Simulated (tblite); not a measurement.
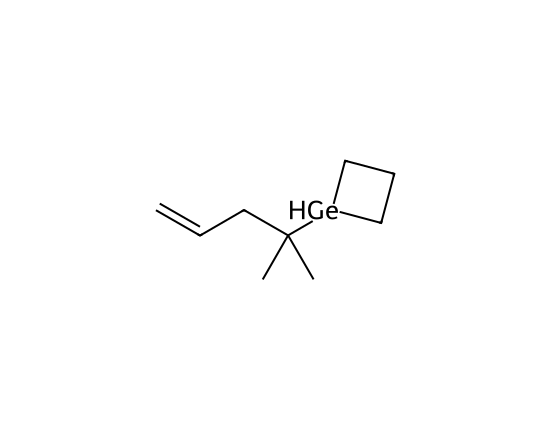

Structural formula above. The geometry was computed by an optimisation with GFN2-xTB. A GFN2-xTB frequency run at this geometry shows a minimum.

Describe the 3D structure.

The molecule is C₉H₁₈Ge. SMILES: `C=CC[C](C)(C)[GeH]1[CH2]C[CH2]1`. Among its groups: alkene. The point group is C1. Coordination, clear cases only: 2 C trigonal planar; 5 C tetrahedral.

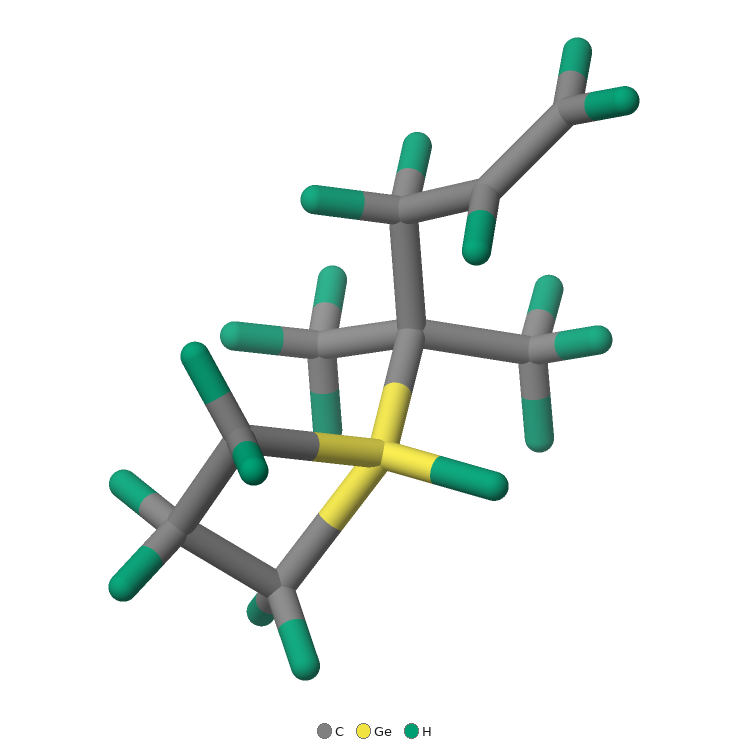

The GFN2-xTB harmonic vibrations run behind this (28 atoms in its input) took 4.4 s (wall time) on one thread of AMD EPYC, with a peak memory of 0.18 GiB. The host was shared with other jobs, which can slow a run.
